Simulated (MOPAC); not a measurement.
## Geometry relaxation, with input and output: C2H6AlClS (charge +1) (part 1 of 3)

- system: C2H6AlClS, charge +1, multiplicity 2
- method: PM6-D3H4, unrestricted, dispersion D3H4 (MOPAC 23.2.5)

The geometry was optimised with PM6-D3H4.

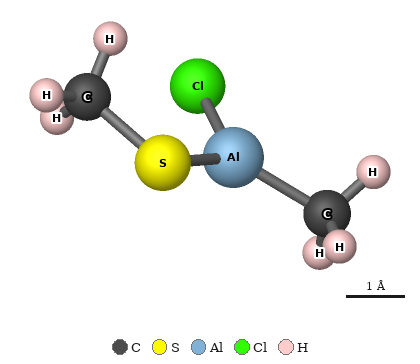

The input geometry (ball-and-stick view, seen at a tilt). Sticks mark near contacts. Bond lengths as drawn: Al–C 1.93 Å, Al–Cl 2.10 Å, Al–S 2.15 Å, C–H 1.11 Å and C–S 1.82 Å.

The input (calc.mop)
```
PM6-D3H4 DISP UHF CHARGE=1 CYCLES=300 DOUBLET GNORM=0.05 AUX(PRECISION=6) T=10M THREADS=1
C2H6AlClS

C     -1.580238 1     1.620169 1     0.830120 1
S     -1.528680 1     0.130225 1    -0.222098 1
Al     0.571078 1    -0.314895 1    -0.119784 1
C      1.420094 1    -1.800048 1    -1.011162 1
Cl     1.783753 1     0.956074 1     1.030074 1
H     -1.245694 1     1.387752 1     1.865329 1
H     -0.953550 1     2.432581 1     0.400182 1
H     -2.646558 1     1.942136 1     0.847121 1
H      1.939045 1    -2.411567 1    -0.242946 1
H      2.159189 1    -1.390903 1    -1.732182 1
H      0.648814 1    -2.398855 1    -1.536391 1
```

Hardware: 1 thread of Intel Xeon @ 2.90GHz (Ice Lake), 64 GiB of memory available, shared host.

Launch command:
```bash
mopac calc.mop
```

The program's output
```
MOPAC v23.2.5
PM6-D3H4 CALCULATION RESULTS

 *  PM6-D3H4   - CORRECT DISPERSION AND HYDROGEN BOND TERMS USING THE D3H4 METHOD
 *  DOUBLET    - SPIN STATE DEFINED AS A DOUBLET
 *  UHF        - UNRESTRICTED HARTREE-FOCK CALCULATION
 *
 *
 *
 *                 CHARGE ON SYSTEM = +1
 *
 *
 *
 *  THREADS=1  - MULTI-THREADING NOT USED
 *  CYCLES=    - DO A MAXIMUM OF 300 STEPS
 *  GNORM      - EXIT WHEN GRADIENT NORM DROPS BELOW 0.050
 *  AUX        - OUTPUT AUXILIARY INFORMATION
 *  DISP       - PRINT DISPERSION AND HYDROGEN BOND ENERGIES
PM6-D3H4 DISP UHF CHARGE=1 CYCLES=300 DOUBLET GNORM=0.05 AUX(PRECISION=6) T=10M THREADS=1
 C2H6AlClS

   ATOM   CHEMICAL          X               Y               Z
  NUMBER   SYMBOL      (ANGSTROMS)     (ANGSTROMS)     (ANGSTROMS)

     1       C         -1.58023800  *   1.62016900  *   0.83012000  *
     2       S         -1.52868000  *   0.13022500  *  -0.22209800  *
     3      Al          0.57107800  *  -0.31489500  *  -0.11978400  *
     4       C          1.42009400  *  -1.80004800  *  -1.01116200  *
     5      Cl          1.78375300  *   0.95607400  *   1.03007400  *
     6       H         -1.24569400  *   1.38775200  *   1.86532900  *
     7       H         -0.95355000  *   2.43258100  *   0.40018200  *
     8       H         -2.64655800  *   1.94213600  *   0.84712100  *
     9       H          1.93904500  *  -2.41156700  *  -0.24294600  *
    10       H          2.15918900  *  -1.39090300  *  -1.73218200  *
    11       H          0.64881400  *  -2.39885500  *  -1.53639100  *

          CARTESIAN COORDINATES

    NO.       ATOM           X           Y           Z

     1         C         -1.5802      1.6202      0.8301
     2         S         -1.5287      0.1302     -0.2221
     3        Al          0.5711     -0.3149     -0.1198
     4         C          1.4201     -1.8000     -1.0112
     5        Cl          1.7838      0.9561      1.0301
     6         H         -1.2457      1.3878      1.8653
     7         H         -0.9536      2.4326      0.4002
     8         H         -2.6466      1.9421      0.8471
     9         H          1.9390     -2.4116     -0.2429
    10         H          2.1592     -1.3909     -1.7322
    11         H          0.6488     -2.3989     -1.5364

           Empirical Formula: C2 H6 S Al Cl  =    11 atoms

      MOLECULAR POINT GROUP   :   Cs

 DOUBLET STATE CALCULATION

          UHF CALCULATION, NO. OF ALPHA ELECTRONS =   15
                           NO. OF BETA  ELECTRONS =   14

          Geometry optimization using EF

          DIAGONAL MATRIX USED AS START HESSIAN
```

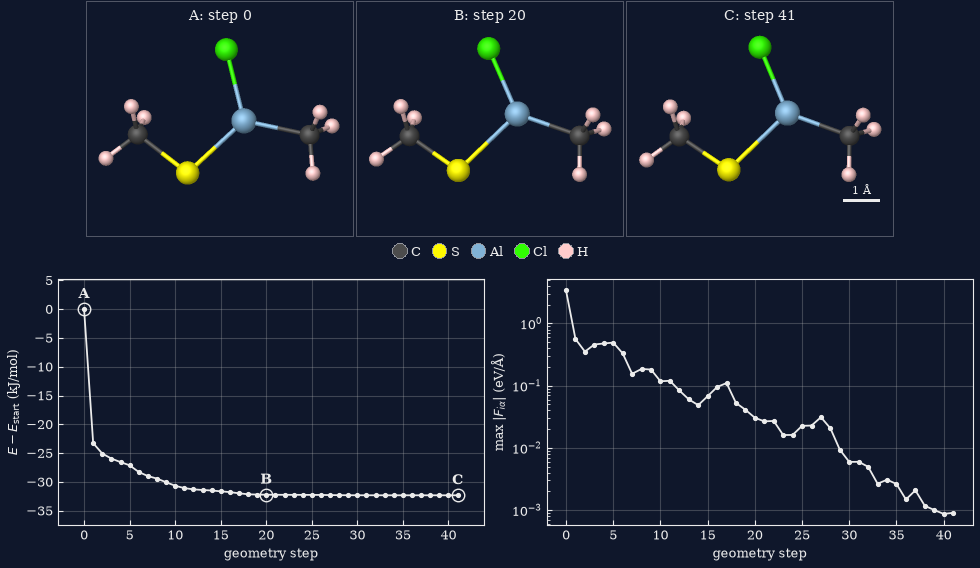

Frames of the relaxation (ball-and-stick view, seen at a tilt) above the curves, on which the letters mark them (steps are counted from 0).

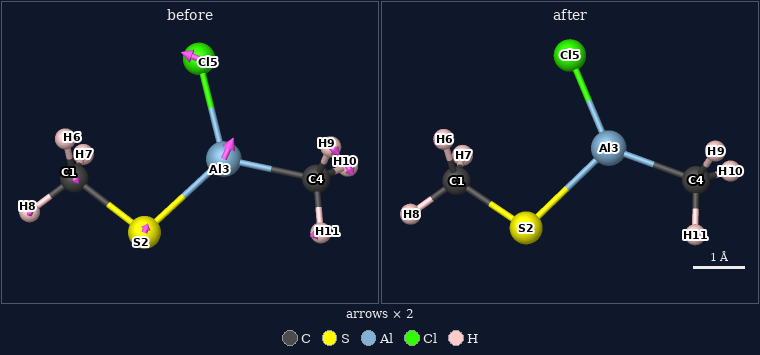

Before (left) and after (right) the relaxation, at one scale (ball-and-stick view, seen at a tilt). The pink arrows give the displacements, magnified 2 times. Over 41 geometry steps the energy falls by 32.3 kJ/mol. Largest force component: 3.4 eV/Å at the start, 0.00091 eV/Å at the end. The largest move after the best rigid fit is that of Al3, 0.24 Å. Largest moves by element: Al 0.24 Å, Cl 0.19 Å, H 0.12 Å, S 0.10 Å, C 0.07 Å. Among the contacts that change: S2–Al3 2.149 → 2.284 Å, C1–S2 1.825 → 1.734 Å, Al3–Cl5 2.100 → 2.050 Å, Al3–C4 1.929 → 1.902 Å. Among the angles that change: C4–Al3–Cl5 117.7° → 134.2°, S2–Al3–C4 124.6° → 115.5°, S2–Al3–Cl5 117.7° → 110.4°. (Atoms are counted from 1 in the order of the input.)

```
 CYCLE:     1 TIME:   0.027 TIME LEFT: 10.00M  GRAD.:   114.901 HEAT:  133.6417
 CYCLE:     2 TIME:   0.020 TIME LEFT: 10.00M  GRAD.:    25.691 HEAT:  128.0777
 CYCLE:     3 TIME:   0.012 TIME LEFT: 10.00M  GRAD.:    20.219 HEAT:  127.6475
 CYCLE:     4 TIME:   0.008 TIME LEFT: 10.00M  GRAD.:    26.252 HEAT:  127.4387
 CYCLE:     5 TIME:   0.004 TIME LEFT: 10.00M  GRAD.:    25.471 HEAT:  127.2929
 CYCLE:     6 TIME:   0.008 TIME LEFT: 10.00M  GRAD.:    25.677 HEAT:  127.1610
 CYCLE:     7 TIME:   0.008 TIME LEFT: 10.00M  GRAD.:    17.599 HEAT:  126.8822
 CYCLE:     8 TIME:   0.008 TIME LEFT: 10.00M  GRAD.:    11.335 HEAT:  126.7136
 CYCLE:     9 TIME:   0.012 TIME LEFT: 10.00M  GRAD.:    10.925 HEAT:  126.6081
 CYCLE:    10 TIME:   0.012 TIME LEFT: 10.00M  GRAD.:     8.900 HEAT:  126.4584
 CYCLE:    11 TIME:   0.008 TIME LEFT: 10.00M  GRAD.:     6.127 HEAT:  126.3106
 CYCLE:    12 TIME:   0.012 TIME LEFT: 10.00M  GRAD.:     5.318 HEAT:  126.2137
 CYCLE:    13 TIME:   0.008 TIME LEFT: 10.00M  GRAD.:     4.853 HEAT:  126.1624
 CYCLE:    14 TIME:   0.008 TIME LEFT: 10.00M  GRAD.:     3.938 HEAT:  126.1356
 CYCLE:    15 TIME:   0.004 TIME LEFT: 10.00M  GRAD.:     3.197 HEAT:  126.1148
 CYCLE:    16 TIME:   0.008 TIME LEFT: 10.00M  GRAD.:     3.654 HEAT:  126.0804
 CYCLE:    17 TIME:   0.004 TIME LEFT: 10.00M  GRAD.:     4.744 HEAT:  126.0477
 CYCLE:    18 TIME:   0.008 TIME LEFT: 10.00M  GRAD.:     5.132 HEAT:  125.9986
 CYCLE:    19 TIME:   0.004 TIME LEFT: 10.00M  GRAD.:     3.013 HEAT:  125.9576
 CYCLE:    20 TIME:   0.008 TIME LEFT: 10.00M  GRAD.:     1.772 HEAT:  125.9455
 CYCLE:    21 TIME:   0.008 TIME LEFT: 10.00M  GRAD.:     1.393 HEAT:  125.9392
 CYCLE:    22 TIME:   0.012 TIME LEFT: 10.00M  GRAD.:     1.186 HEAT:  125.9364
 CYCLE:    23 TIME:   0.012 TIME LEFT: 10.00M  GRAD.:     1.046 HEAT:  125.9352
 CYCLE:    24 TIME:   0.012 TIME LEFT: 10.00M  GRAD.:     0.718 HEAT:  125.9336
 CYCLE:    25 TIME:   0.012 TIME LEFT: 10.00M  GRAD.:     0.648 HEAT:  125.9331
 CYCLE:    26 TIME:   0.008 TIME LEFT: 10.00M  GRAD.:     0.835 HEAT:  125.9312
 CYCLE:    27 TIME:   0.004 TIME LEFT: 10.00M  GRAD.:     0.915 HEAT:  125.9298
 CYCLE:    28 TIME:   0.020 TIME LEFT: 10.00M  GRAD.:     1.685 HEAT:  125.9246
 CYCLE:    29 TIME:   0.008 TIME LEFT: 10.00M  GRAD.:     0.976 HEAT:  125.9205
 CYCLE:    30 TIME:   0.008 TIME LEFT: 10.00M  GRAD.:     0.495 HEAT:  125.9182
 CYCLE:    31 TIME:   0.008 TIME LEFT: 10.00M  GRAD.:     0.416 HEAT:  125.9170
 CYCLE:    32 TIME:   0.012 TIME LEFT:  9.99M  GRAD.:     0.326 HEAT:  125.9163
 CYCLE:    33 TIME:   0.012 TIME LEFT:  9.99M  GRAD.:     0.225 HEAT:  125.9161
 CYCLE:    34 TIME:   0.012 TIME LEFT:  9.99M  GRAD.:     0.195 HEAT:  125.9157
 CYCLE:    35 TIME:   0.012 TIME LEFT:  9.99M  GRAD.:     0.177 HEAT:  125.9156
 CYCLE:    36 TIME:   0.004 TIME LEFT:  9.99M  GRAD.:     0.119 HEAT:  125.9156
 CYCLE:    37 TIME:   0.008 TIME LEFT:  9.99M  GRAD.:     0.077 HEAT:  125.9155
 CYCLE:    38 TIME:   0.004 TIME LEFT:  9.99M  GRAD.:     0.088 HEAT:  125.9155
 CYCLE:    39 TIME:   0.004 TIME LEFT:  9.99M  GRAD.:     0.062 HEAT:  125.9155
 CYCLE:    40 TIME:   0.008 TIME LEFT:  9.99M  GRAD.:     0.059 HEAT:  125.9155
 CYCLE:    41 TIME:   0.004 TIME LEFT:  9.99M  GRAD.:     0.050 HEAT:  125.9155
 CYCLE:    42 TIME:   0.004 TIME LEFT:  9.99M  GRAD.:     0.043 HEAT:  125.9155

     GRADIENT =  0.04346 IS LESS THAN CUTOFF =  0.05000

 -------------------------------------------------------------------------------
 PM6-D3H4 DISP UHF CHARGE=1 CYCLES=300 DOUBLET GNORM=0.05 AUX(PRECISION=6) T=10M THREADS=1
 C2H6AlClS

     GEOMETRY OPTIMISED USING EIGENVECTOR FOLLOWING (EF).
     SCF FIELD WAS ACHIEVED

                              PM6-D3H4 CALCULATION

          FINAL HEAT OF FORMATION =        125.91550 KCAL/MOL =     526.83043 KJ/MOL

          TOTAL ENERGY            =     -18482.35871 KCAL/MOL = ELECTRONIC ENERGY + CORE-CORE REPULSION
          ENERGY OF ATOMS         =      18599.71467 KCAL/MOL
                              SUM =        117.35596 KCAL/MOL
          DISPERSION ENERGY       =         -0.84828 KCAL/MOL
          H - H CORRECTION ENERGY =          9.40782 KCAL/MOL
                              SUM =        125.91550 KCAL/MOL = FINAL HEAT OF FORMATION

          TOTAL ENERGY            =       -801.47093 EV
          ELECTRONIC ENERGY       =      -2585.54231 EV
          CORE-CORE REPULSION     =       1784.07138 EV
          COSMO AREA              =        150.47 SQUARE ANGSTROMS
          COSMO VOLUME            =        146.66 CUBIC ANGSTROMS

          GRADIENT NORM           =          0.04346          =       0.01310 PER ATOM
          IONIZATION POTENTIAL    =         14.851533 EV
          ALPHA SOMO LUMO (EV)    =        -15.114 -5.487
          BETA  SOMO LUMO (EV)    =        -14.852 -7.778
          NO. OF ALPHA ELECTRONS  =         15
          NO. OF BETA  ELECTRONS  =         14
          MOLECULAR WEIGHT        =        124.5639         POINT GROUP:  Cs

          MOLECULAR DIMENSIONS (Angstroms)

            Atom       Atom       Distance
            H     9    H     8     6.48049
            H    11   Cl     5     4.03835
            H     6    H    10     2.45604

          SCF CALCULATIONS        =         46

          WALL-CLOCK TIME         =      0.395 SECONDS
          COMPUTATION TIME        =      0.391 SECONDS

   ATOM   CHEMICAL          X               Y               Z
  NUMBER   SYMBOL      (ANGSTROMS)     (ANGSTROMS)     (ANGSTROMS)

     1       C         -1.59730819  *   1.56959240  *   0.77213231  *
     2       S         -1.47836623  *   0.13214829  *  -0.19087298  *
     3      Al          0.75638895  *  -0.32488197  *  -0.08324767  *
     4       C          1.32849121  *  -1.84411637  *  -1.07370493  *
     5      Cl          1.70975367  *   1.05179110  *   1.09946539  *
     6       H         -1.26125619  *   1.42065931  *   1.84435689  *
     7       H         -0.97467402  *   2.42990099  *   0.37707365  *
     8       H         -2.66797250  *   1.93127429  *   0.81192010  *
     9       H          1.86452860  *  -2.54366027  *  -0.38314304  *
    10       H          2.04559770  *  -1.50982418  *  -1.86564587  *
    11       H          0.46648941  *  -2.36734377  *  -1.54406294  *

                             CARTESIAN COORDINATES

   1    C       -1.597308193     1.569592399     0.772132312
   2    S       -1.478366233     0.132148289    -0.190872979
   3   Al        0.756388948    -0.324881969    -0.083247671
   4    C        1.328491210    -1.844116375    -1.073704925
   5   Cl        1.709753672     1.051791097     1.099465387
   6    H       -1.261256186     1.420659311     1.844356885
   7    H       -0.974674024     2.429900991     0.377073652
   8    H       -2.667972499     1.931274285     0.811920101
   9    H        1.864528603    -2.543660272    -0.383143044
  10    H        2.045597700    -1.509824175    -1.865645874
  11    H        0.466489407    -2.367343768    -1.544062937

           Empirical Formula: C2 H6 S Al Cl  =    11 atoms

      MOLECULAR POINT GROUP   :   Cs

          ALPHA EIGENVALUES
 -35.59923 -30.56390 -28.36502 -27.81085 -20.43945 -19.74974 -19.09955 -18.77048
 -17.85660 -17.79503 -16.61272 -16.03807 -15.79818 -15.55682 -15.11360  -5.48721
  -4.42526  -4.13474  -3.90271  -3.81978  -3.56269  -3.36533  -2.70331  -1.60973
  -0.00343   0.14059   0.16659   1.04104   1.85508   1.89222   2.81346  82.51191
  82.92583  84.33148  84.41826  85.77671  89.65634  90.60737  90.96360  92.30388
  93.24647

           BETA EIGENVALUES
 -32.92302 -30.56357 -28.36239 -26.36054 -20.31258 -19.29860 -19.09014 -18.58426
 -17.85236 -17.68463 -16.51942 -15.84206 -15.73784 -14.85153  -7.77828  -5.24427
  -4.48402  -3.87371  -3.80026  -3.72305  -3.46273  -3.24483  -2.55704  -1.58251
   0.07031   0.14244   0.19974   1.06618   1.85416   1.89183   2.81325  82.53057
  82.89335  84.33584  84.41593  85.77268  89.67008  90.61460  90.89768  92.33840
  93.19371

              NET ATOMIC CHARGES AND DIPOLE CONTRIBUTIONS

  ATOM NO.   TYPE          CHARGE      No. of ELECS.   s-Pop       p-Pop       d-Pop
    1          C          -0.647574        4.6476     1.11762     3.52995
    2          S           0.375201        5.6248     1.91185     3.55508     0.15786
    3         Al           0.851872        2.1481     0.91449     1.17427     0.05937
    4          C          -0.706556        4.7066     1.12506     3.58150
    5         Cl          -0.249543        7.2495     1.98878     5.25640     0.00436
    6          H           0.255223        0.7448     0.74478
    7          H           0.254445        0.7456     0.74556
    8          H           0.249012        0.7510     0.75099
    9          H           0.210765        0.7892     0.78923
   10          H           0.210130        0.7899     0.78987
   11          H           0.197024        0.8030     0.80298
 DIPOLE           X         Y         Z       TOTAL
 POINT-CHG.    -3.845    -1.405    -1.811     4.476
 HYBRID        -0.481     0.712     0.408     0.951
 SUM           -4.326    -0.693    -1.403     4.601

          ATOMIC ORBITAL ELECTRON POPULATIONS

     Atom    s        px        py        pz      x^2-y^2     xz        z^2       yz        xy
    1  C   1.11762   1.26793   1.08884   1.17318
    2  S   1.91185   1.50027   1.00465   1.05016   0.05497   0.00750   0.02686   0.04259   0.02595
    3 Al   0.91449   0.42059   0.45150   0.30217   0.01607   0.00797   0.00980   0.01264   0.01288
    4  C   1.12506   1.20208   1.18308   1.19635
    5 Cl   1.98878   1.82927   1.68725   1.73988   0.00068   0.00087   0.00034   0.00141   0.00105
    6  H   0.74478
    7  H   0.74556
    8  H   0.75099
    9  H   0.78923
   10  H   0.78987
   11  H   0.80298

                    (SZ)    =    0.500000
                    (S**2)  =    0.756156

          ATOMIC ORBITAL SPIN POPULATIONS

    Atom   Total    s     px     py     pz   x^2-y^2  xz     z^2    yz     xy
         Atomic
    1  C  0.0002 -0.002 -0.002 -0.006  0.010
    2  S  0.9610  0.020  0.053  0.289  0.603 -0.006  0.004 -0.001  0.001 -0.002
    3 Al -0.0079 -0.004 -0.015  0.003  0.007 -0.000  0.001 -0.000  0.000  0.000
    4  C -0.0032 -0.000 -0.001 -0.002 -0.000
    5 Cl -0.0002  0.000 -0.002  0.001  0.001 -0.000 -0.000  0.000 -0.000 -0.000
    6  H  0.0247  0.025
    7  H  0.0243  0.024
    8  H  0.0009  0.001
    9  H  0.0000  0.000
   10  H  0.0001  0.000
   11  H  0.0001  0.000

 *                    *
 * JOB ENDED NORMALLY *
 *                    *

 TOTAL JOB TIME:             0.40 SECONDS

 == MOPAC DONE ==
```

Trajectory as extended XYZ (Å, eV, eV/Å), 42 frames, from step=0 to step=41
```
11
Properties=species:S:1:pos:R:3:forces:R:3 step=0 energy=5.79525
C    -1.5802    1.6202    0.8301   -0.2050  -1.5885  -1.1735
S    -1.5287    0.1302   -0.2221   -1.9972   1.4827   0.6575
Al    0.5711   -0.3149   -0.1198    3.3890  -0.4214   0.3771
C     1.4201   -1.8000   -1.0112   -0.8700   0.5084   0.1918
Cl    1.7838    0.9561    1.0301   -0.7589  -0.3731  -0.4181
H    -1.2457    1.3878    1.8653    0.1443   0.0724   0.3342
H    -0.9536    2.4326    0.4002    0.2094   0.3060   0.0059
H    -2.6466    1.9421    0.8471   -0.2491   0.2592   0.1353
H     1.9390   -2.4116   -0.2429    0.1179  -0.0805   0.0622
H     2.1592   -1.3909   -1.7322    0.1397   0.0040  -0.0714
H     0.6488   -2.3989   -1.5364    0.0800  -0.1692  -0.1011
11
Properties=species:S:1:pos:R:3:forces:R:3 step=1 energy=5.55398
C    -1.5839    1.5790    0.7908   -0.0865  -0.0704   0.3289
S    -1.5588    0.1636   -0.2022   -0.1542   0.0071  -0.0239
Al    0.6262   -0.3244   -0.1082    0.4157   0.1292   0.1216
C     1.4087   -1.7853   -1.0082   -0.0687  -0.5627  -0.2634
Cl    1.7716    0.9465    1.0204   -0.0658   0.3454   0.2453
H    -1.2436    1.3882    1.8773   -0.0720   0.1417  -0.4573
H    -0.9505    2.4394    0.4015   -0.0463  -0.1075   0.1113
H    -2.6507    1.9472    0.8522   -0.0019   0.1745   0.0855
H     1.9416   -2.4130   -0.2421   -0.0038   0.0067  -0.1108
H     2.1621   -1.3896   -1.7353    0.0260  -0.0375  -0.0180
H     0.6509   -2.4021   -1.5416    0.0576  -0.0263  -0.0191
```
